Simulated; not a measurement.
# SiNH6ClF2: geometry relaxation (part 1 of 2)

SiNH6ClF2, computed with RKS BLYP-D4/cc-pVDZ.

The input holds or restrains some coordinates. It belongs to a series of runs on one base structure; here: pulled along the bonds that form and break, towards end B.

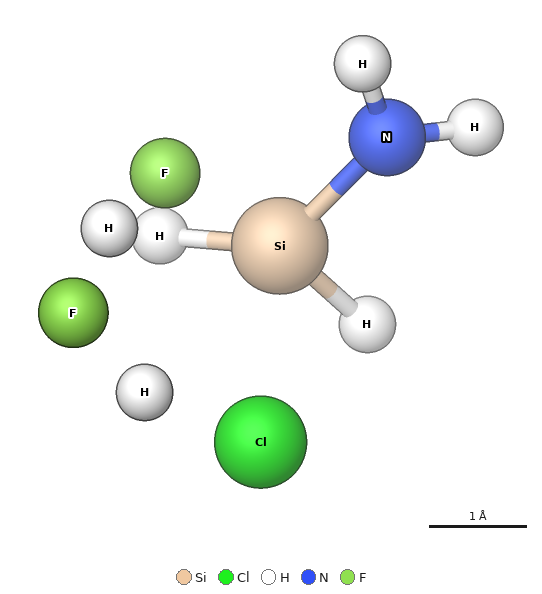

**Figure 1.** The starting structure (ball-and-stick view, seen at a tilt).

The input:
```yaml
crystal:
  periodic: [false, false, false]
  atoms:
    - { symbol: Si, position_ang: [-0.7085, -0.6287, -0.4626] }
    - { symbol: Cl, position_ang: [1.6067, -1.3449, 0.1062] }
    - { symbol: H, position_ang: [-0.6534, -1.7032, -1.4685] }
    - { symbol: H, position_ang: [-1.5578, -1.1088, 0.6119] }
    - { symbol: "N", position_ang: [-0.7521, 0.7168, -1.5003] }
    - { symbol: H, position_ang: [0.5979, 0.8043, 1.6991] }
    - { symbol: F, position_ang: [-0.3203, 0.7514, 0.9358] }
    - { symbol: H, position_ang: [1.9407, -0.3179, 1.4813] }
    - { symbol: F, position_ang: [1.6314, 0.5486, 2.2495] }
    - { symbol: H, position_ang: [-0.9586, 0.6181, -2.4771] }
    - { symbol: H, position_ang: [-0.8259, 1.6644, -1.1752] }
basis:
  gaussian: { orbitals: cc-pVDZ }
hamiltonian:
  xc: blyp
  dispersion: d4
relax:
  f_tol: 0.15
  max_steps: 25
  restrain:
    - { distance: [0, 6], at: 1.68, k: 30.0 }
    - { distance: [5, 8], at: 0.88, k: 30.0 }
    - { distance: [7, 1], at: 1.33, k: 30.0 }
    - { distance: [0, 1], at: 3.43, k: 30.0 }
    - { distance: [5, 6], at: 2.18, k: 30.0 }
    - { distance: [7, 8], at: 2.18, k: 30.0 }
```

Run as:
```bash
dft run input.yaml --threads 2 --pin off --max-ram 3072MiB --backend cpu --events-out ev --progress --plain --runs-dir out
```

What the program printed:
```
The last accepted step is kept in [file] (removed where the run ends without a failure and the disk answers)
Engine: dft, x86_64-unknown-linux-gnu
Functional definition: BLYP
  parameter beta = 0.0042
  parameter a = 0.04918
  parameter b = 0.132
  parameter c = 0.2533
  parameter d = 0.349
  exchange = b88_x(beta = beta)
  correlation = lyp_c(a = a, b = b, c = c, d = d)
1320 factors; their error is unknown
mean field evaluation 1: about -27411.6762 eV, gradient 7.3e1 eV
mean field evaluation 2: about -27369.5401 eV, gradient 1.4e2 eV
mean field evaluation 4: about -27421.4041 eV, gradient 1.1e1 eV
mean field evaluation 8: about -27421.6325 eV, gradient 3.5e-1 eV
mean field evaluation 16: about -27421.5796 eV, gradient 2.4e-3 eV
mean field -27421.57960432 eV, -1007.7244634446 hartree, gradient 5.0e-5 eV, S^2 0.000000; 0 other end points of the search recorded, 0 dependent functions left out
the calculation of the forces begins
reference -27421.57994262 eV, -1007.7244758769 hartree; 31, 31 occupied and 77, 77 virtual orbitals, 1320 factors
relax step   1: F+E_penalty+E_count = -27422.04547429 eV  Δ(F+E_penalty+E_count) = +0.000e0 eV  max|allowed force component| = 1.314e0 eV/Å  E_restraint = 47.97937925 eV  max|allowed force component, restraints' pulls added| = 3.068e1 eV/Å  Δτ_max = 0.0000 Å  (30 SCF iters, accepted)
  distance Si 0 - F 6 = 2.0027 Å
  distance H 5 - F 8 = 1.1985 Å
  distance H 7 - Cl 1 = 1.7485 Å
  distance Si 0 - Cl 1 = 2.4893 Å
  distance H 5 - F 6 = 1.1952 Å
  distance H 7 - F 8 = 1.1986 Å
these checks for a lower state are left out or cut short: starts, cluster_reference, orbital_swaps, neighbouring_geometries, increment
1320 factors; their error is unknown
mean field -27421.35065847 eV, -1007.7160498398 hartree, gradient 1.9e-5 eV, S^2 0.000000; 0 other end points of the search recorded, 0 dependent functions left out
[... from here on the field's lines of each further geometry are left out, up to the last ...]
relax step   2: F+E_penalty+E_count = -27421.79889112 eV  Δ(F+E_penalty+E_count) = +2.466e-1 eV  max|allowed force component| = 1.517e0 eV/Å  E_restraint = 22.29758266 eV  max|allowed force component, restraints' pulls added| = 2.133e1 eV/Å  Δτ_max = 0.1948 Å  (34 SCF iters, accepted)
relax step   3: F+E_penalty+E_count = -27421.32632076 eV  Δ(F+E_penalty+E_count) = +4.726e-1 eV  max|allowed force component| = 4.896e0 eV/Å  E_restraint = 5.29434220 eV  max|allowed force component, restraints' pulls added| = 9.908e0 eV/Å  Δτ_max = 0.1949 Å  (35 SCF iters, accepted)
relax step   4: F+E_penalty+E_count = -27421.30510898 eV  Δ(F+E_penalty+E_count) = +2.121e-2 eV  max|allowed force component| = 2.412e0 eV/Å  E_restraint = 0.63304853 eV  max|allowed force component, restraints' pulls added| = 3.499e0 eV/Å  Δτ_max = 0.1949 Å  (29 SCF iters, accepted)
relax step   5: F+E_penalty+E_count = -27421.79693546 eV  Δ(F+E_penalty+E_count) = -4.918e-1 eV  max|allowed force component| = 1.217e0 eV/Å  E_restraint = 0.06795444 eV  max|allowed force component, restraints' pulls added| = 1.038e0 eV/Å  Δτ_max = 0.1908 Å  (29 SCF iters, accepted)
relax step   6: F+E_penalty+E_count = -27422.19380681 eV  Δ(F+E_penalty+E_count) = -3.969e-1 eV  max|allowed force component| = 1.252e0 eV/Å  E_restraint = 0.04734401 eV  max|allowed force component, restraints' pulls added| = 7.618e-1 eV/Å  Δτ_max = 0.2000 Å  (30 SCF iters, accepted)
relax step   7: F+E_penalty+E_count = -27422.50724586 eV  Δ(F+E_penalty+E_count) = -3.134e-1 eV  max|allowed force component| = 1.218e0 eV/Å  E_restraint = 0.02973129 eV  max|allowed force component, restraints' pulls added| = 4.724e-1 eV/Å  Δτ_max = 0.1949 Å  (29 SCF iters, accepted)
relax step   8: F+E_penalty+E_count = -27422.72232738 eV  Δ(F+E_penalty+E_count) = -2.151e-1 eV  max|allowed force component| = 1.206e0 eV/Å  E_restraint = 0.02930997 eV  max|allowed force component, restraints' pulls added| = 2.942e-1 eV/Å  Δτ_max = 0.2000 Å  (29 SCF iters, accepted)
relax step   9: F+E_penalty+E_count = -27422.80013435 eV  Δ(F+E_penalty+E_count) = -7.781e-2 eV  max|allowed force component| = 1.218e0 eV/Å  E_restraint = 0.03023885 eV  max|allowed force component, restraints' pulls added| = 2.023e-1 eV/Å  Δτ_max = 0.2000 Å  (28 SCF iters, accepted)
relax step  10: F+E_penalty+E_count = -27422.83462301 eV  Δ(F+E_penalty+E_count) = -3.449e-2 eV  max|allowed force component| = 1.264e0 eV/Å  E_restraint = 0.03072790 eV  max|allowed force component, restraints' pulls added| = 3.122e-1 eV/Å  Δτ_max = 0.1998 Å  (29 SCF iters, accepted)
relax step  11: F+E_penalty+E_count = -27422.78284297 eV  Δ(F+E_penalty+E_count) = +5.178e-2 eV  max|allowed force component| = 1.685e0 eV/Å  E_restraint = 0.03461484 eV  max|allowed force component, restraints' pulls added| = 1.685e0 eV/Å  Δτ_max = 0.1980 Å  (29 SCF iters, rejected (line search))
relax step  12: F+E_penalty+E_count = -27422.85065086 eV  Δ(F+E_penalty+E_count) = -1.603e-2 eV  max|allowed force component| = 1.252e0 eV/Å  E_restraint = 0.03167691 eV  max|allowed force component, restraints' pulls added| = 2.247e-1 eV/Å  Δτ_max = 0.0989 Å  (29 SCF iters, accepted)
relax step  13: F+E_penalty+E_count = -27422.86543135 eV  Δ(F+E_penalty+E_count) = -1.478e-2 eV  max|allowed force component| = 1.255e0 eV/Å  E_restraint = 0.03258887 eV  max|allowed force component, restraints' pulls added| = 5.093e-1 eV/Å  Δτ_max = 0.0967 Å  (29 SCF iters, accepted)
relax step  14: F+E_penalty+E_count = -27422.89668735 eV  Δ(F+E_penalty+E_count) = -3.126e-2 eV  max|allowed force component| = 1.285e0 eV/Å  E_restraint = 0.03271270 eV  max|allowed force component, restraints' pulls added| = 3.010e-1 eV/Å  Δτ_max = 0.1500 Å  (29 SCF iters, accepted)
relax step  15: F+E_penalty+E_count = -27422.93511922 eV  Δ(F+E_penalty+E_count) = -3.843e-2 eV  max|allowed force component| = 1.308e0 eV/Å  E_restraint = 0.03335576 eV  max|allowed force component, restraints' pulls added| = 2.484e-1 eV/Å  Δτ_max = 0.2000 Å  (29 SCF iters, accepted)
relax step  16: F+E_penalty+E_count = -27422.96103974 eV  Δ(F+E_penalty+E_count) = -2.592e-2 eV  max|allowed force component| = 1.262e0 eV/Å  E_restraint = 0.03734325 eV  max|allowed force component, restraints' pulls added| = 5.328e-1 eV/Å  Δτ_max = 0.1952 Å  (29 SCF iters, accepted)
relax step  17: F+E_penalty+E_count = -27422.98744187 eV  Δ(F+E_penalty+E_count) = -2.640e-2 eV  max|allowed force component| = 1.287e0 eV/Å  E_restraint = 0.03178480 eV  max|allowed force component, restraints' pulls added| = 2.090e-1 eV/Å  Δτ_max = 0.2000 Å  (30 SCF iters, accepted)
relax step  18: F+E_penalty+E_count = -27423.01770213 eV  Δ(F+E_penalty+E_count) = -3.026e-2 eV  max|allowed force component| = 1.278e0 eV/Å  E_restraint = 0.03254526 eV  max|allowed force component, restraints' pulls added| = 5.215e-1 eV/Å  Δτ_max = 0.1967 Å  (29 SCF iters, accepted)
relax step  19: F+E_penalty+E_count = -27423.06133499 eV  Δ(F+E_penalty+E_count) = -4.363e-2 eV  max|allowed force component| = 1.181e0 eV/Å  E_restraint = 0.03857231 eV  max|allowed force component, restraints' pulls added| = 5.020e-1 eV/Å  Δτ_max = 0.1950 Å  (29 SCF iters, accepted)
relax step  20: F+E_penalty+E_count = -27423.08523935 eV  Δ(F+E_penalty+E_count) = -2.390e-2 eV  max|allowed force component| = 1.048e0 eV/Å  E_restraint = 0.04306966 eV  max|allowed force component, restraints' pulls added| = 6.562e-1 eV/Å  Δτ_max = 0.1951 Å  (29 SCF iters, accepted)
relax step  21: F+E_penalty+E_count = -27423.08538090 eV  Δ(F+E_penalty+E_count) = -1.415e-4 eV  max|allowed force component| = 1.637e0 eV/Å  E_restraint = 0.02697989 eV  max|allowed force component, restraints' pulls added| = 2.546e-1 eV/Å  Δτ_max = 0.1201 Å  (30 SCF iters, accepted)
the calculation of the forces begins
reference -27422.68860234 eV, -1007.7652183699 hartree; 31, 31 occupied and 77, 77 virtual orbitals, 1320 factors
relax step  22: F+E_penalty+E_count = -27423.09351065 eV  Δ(F+E_penalty+E_count) = -8.130e-3 eV  max|allowed force component| = 1.467e0 eV/Å  E_restraint = 0.03114699 eV  max|allowed force component, restraints' pulls added| = 1.228e-2 eV/Å  Δτ_max = 0.0560 Å  (29 SCF iters, accepted)
```

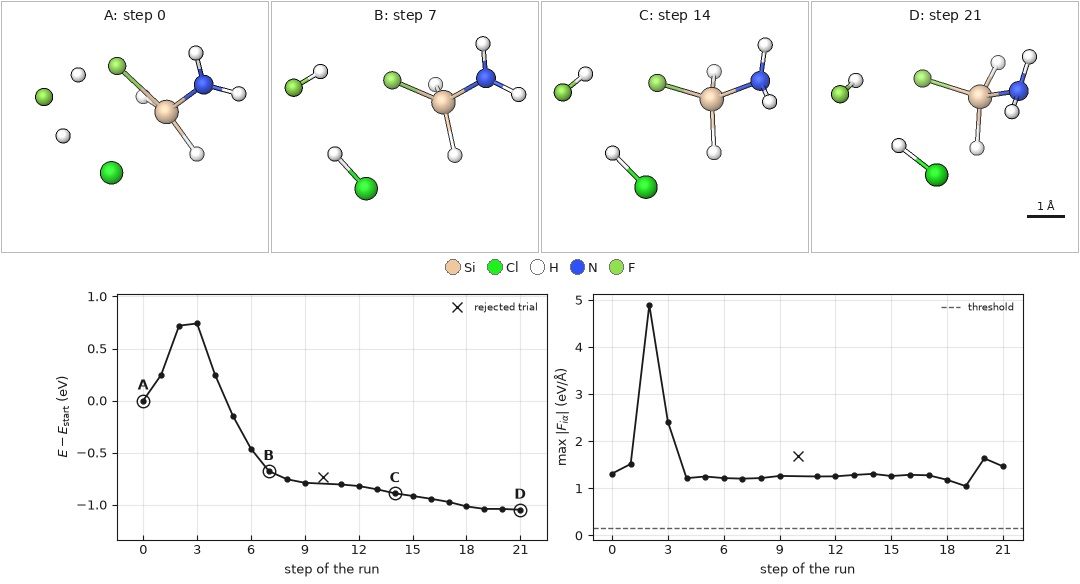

**Figure 2.** Frames of the restrained relaxation (ball-and-stick view, seen at a tilt) above the curves, on which the letters mark them (the first geometry is step 0 here and step 1 in the log).

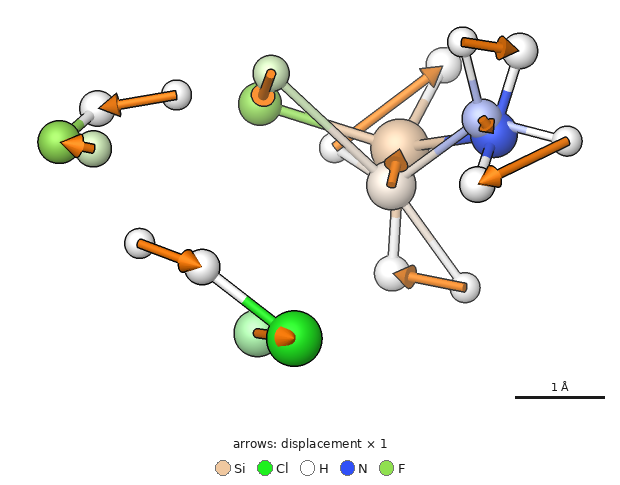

**Figure 3.** Start (faint) and end (solid) with the displacements as orange arrows, at true length (ball-and-stick view, seen at a tilt). The two geometries are laid on each other by the best rigid fit. The energy falls by 1.048 eV in 21 geometry steps. The largest force component goes from 1.3 to 1.5 eV/Å. The line search rejected the trial step at point 10 (counted from 0) and went back. H4 moves most after the best rigid fit: 1.56 Å. Largest moves by element: H 1.56 Å, Cl 1.09 Å, F 0.89 Å, Si 0.56 Å, N 0.25 Å. Among the contacts that change: Cl2–H8 1.748 → 1.322 Å, Si1–F7 2.003 → 1.687 Å, H6–F9 1.199 → 0.921 Å, Si1–H4 1.451 → 1.500 Å. New bonds form: Cl2–H8 (1.75 → 1.32 Å), H6–F9 (1.20 → 0.92 Å). Among the angles that change: H3–Si1–F7 166.5° → 106.1°, N5–Si1–F7 83.4° → 114.9°, H4–Si1–N5 134.3° → 106.9°. (Atoms are counted from 1 in the order of the input.)

```
  distance Si 0 - F 6 = 1.6871 Å
  distance H 5 - F 8 = 0.9213 Å
  distance H 7 - Cl 1 = 1.3221 Å
  distance Si 0 - Cl 1 = 3.4371 Å
  distance H 5 - F 6 = 2.1692 Å
  distance H 7 - F 8 = 2.1704 Å
1320 factors; their error is unknown
mean field -27422.68824771 eV, -1007.7652053376 hartree, gradient 1.7e-5 eV, S^2 0.000000; 1 other end points of the search recorded, 0 dependent functions left out
the calculation of the forces begins
reference -27422.68860234 eV, -1007.7652183699 hartree; 31, 31 occupied and 77, 77 virtual orbitals, 1320 factors
Total energy: -27423.09386528 eV, -1007.7801115082 hartree
Atom 0 at    -1.252762    -0.503514    -0.277992 Å, force    -0.276507    -0.039627    -0.152731 eV/Å
Atom 1 at     2.155304    -0.803475    -0.607330 Å, force     0.220366     0.097106     0.186869 eV/Å
Atom 2 at    -0.777645    -1.905359    -0.454783 Å, force    -0.004856    -0.000794     0.001383 eV/Å
Atom 3 at    -2.737780    -0.383653    -0.107722 Å, force    -0.006498    -0.001116    -0.003027 eV/Å
Atom 4 at    -0.822083     0.475664    -1.641634 Å, force     0.009410     0.005078     0.010773 eV/Å
Atom 5 at     1.027743     0.618487     2.465515 Å, force    -1.467193    -0.249267    -0.247356 eV/Å
Atom 6 at    -0.628804     0.020025     1.199413 Å, force     0.316143     0.142963     0.369065 eV/Å
Atom 7 at     2.189898    -0.176563     0.556222 Å, force    -0.044156     0.002744     0.045302 eV/Å
Atom 8 at     1.940051     0.739821     2.507789 Å, force     1.254028     0.044659    -0.205772 eV/Å
Atom 9 at     0.166355     0.520067    -1.910778 Å, force     0.001863     0.002070     0.001170 eV/Å
Atom 10 at    -1.260179     1.398601    -1.728598 Å, force    -0.002600    -0.003817    -0.005674 eV/Å
Dipole moment:    -0.260159     0.233551    -0.120877 e Å
```

Trajectory as extended XYZ (Å, eV, eV/Å), 22 frames, from step=1 to step=22:
```
11
Properties=species:S:1:pos:R:3:forces:R:3 step=1 energy=-27422.04547
Si   -0.7085   -0.6287   -0.4626    1.3140  -0.1084   0.3501
Cl    1.6067   -1.3449    0.1062   -0.0402   0.5074   0.6802
H    -0.6534   -1.7032   -1.4685   -0.0146  -0.5113  -0.4380
H    -1.5578   -1.1088    0.6119   -0.6689  -0.2693   0.4787
N    -0.7521    0.7168   -1.5003   -0.1601   0.1292   0.1531
H     0.5979    0.8043    1.6991   -0.2566  -0.5339  -0.7219
F    -0.3203    0.7514    0.9358    0.7413   0.4918   0.8760
H     1.9407   -0.3179    1.4813   -0.9702   0.6460   0.1093
F     1.6314    0.5486    2.2495    0.1865  -0.8684  -0.9637
H    -0.9586    0.6181   -2.4771   -0.0811  -0.1935  -0.8266
H    -0.8259    1.6644   -1.1752   -0.0502   0.7105   0.3027
11
Properties=species:S:1:pos:R:3:forces:R:3 step=2 energy=-27421.79889
Si   -0.8366   -0.5762   -0.4710    1.5174  -0.0788   0.7221
Cl    1.7824   -1.3672    0.1873    0.1066   0.9222   1.2360
H    -0.6565   -1.7011   -1.4673    0.1176  -0.0292   0.0575
H    -1.5748   -1.1114    0.6233   -1.2439  -0.7331   0.7894
N    -0.7583    0.7314   -1.5085   -0.3675   0.3636  -0.9440
H     0.7004    0.8060    1.7809    0.6667  -0.3421   0.2526
F    -0.4220    0.7220    0.8334    0.8384  -0.1838   0.5603
H     1.9595   -0.4317    1.3663   -0.5033  -0.5930  -0.9980
F     1.5923    0.6342    2.3175   -0.9938  -0.1203  -1.0327
H    -0.9593    0.6193   -2.4861   -0.0426  -0.0161  -0.8980
H    -0.8269    1.6748   -1.1757   -0.0954   0.8106   0.2547
11
Properties=species:S:1:pos:R:3:forces:R:3 step=3 energy=-27421.32632
Si   -0.9638   -0.5204   -0.4825    1.3704  -1.1570   0.4712
Cl    1.9253   -1.3993    0.2370   -0.0002  -0.4606  -0.4636
H    -0.6522   -1.6955   -1.4600   -0.0014   0.3889   0.3869
H    -1.5986   -1.1267    0.6347   -1.5946  -1.0626   0.8154
N    -0.7661    0.7430   -1.5288   -0.4500   0.8473  -1.8518
H     0.8357    0.8289    1.9101   -4.8960   0.5716  -3.3594
F    -0.5426    0.6812    0.7141    1.1367   0.1635   1.4804
H     2.0119   -0.5726    1.2423    0.0032   0.4855   0.5609
F     1.5389    0.7563    2.4145    4.6011  -0.6296   3.0723
H    -0.9599    0.6208   -2.5043   -0.0306   0.1624  -1.1076
H    -0.8285    1.6846   -1.1771   -0.1386   0.6905  -0.0046
11
Properties=species:S:1:pos:R:3:forces:R:3 step=4 energy=-27421.30511
Si   -1.0499   -0.5036   -0.5020    1.0745  -1.5995  -0.0902
Cl    2.0554   -1.4819    0.2227   -0.0706  -0.7220  -0.8424
H    -0.6539   -1.6826   -1.4475   -0.0651   0.3939   0.3725
H    -1.6610   -1.1631    0.6390   -1.4165  -0.8382   0.3291
N    -0.7953    0.7552   -1.5719   -0.5163   0.6502  -1.4792
H     0.8737    0.8868    1.9936   -0.8939   0.1159  -0.5301
F    -0.6478    0.6634    0.6505    1.4831   0.7961   2.4124
H     2.0718   -0.6525    1.1946    0.0444   0.8878   1.0603
F     1.6061    0.8458    2.5739    0.5414  -0.2866   0.0865
H    -0.9626    0.6327   -2.5541    0.0010   0.2522  -1.0173
H    -0.8364    1.6999   -1.1988   -0.1820   0.3502  -0.3017
```

The BLYP-D4/cc-pVDZ relaxation behind this (11 atoms in its input) took 34 s (wall time) on 2 threads of Intel Xeon Platinum 8488C (Sapphire Rapids), with a peak memory of 0.18 GiB. The host was shared, so the time is rough. The program was a development build.
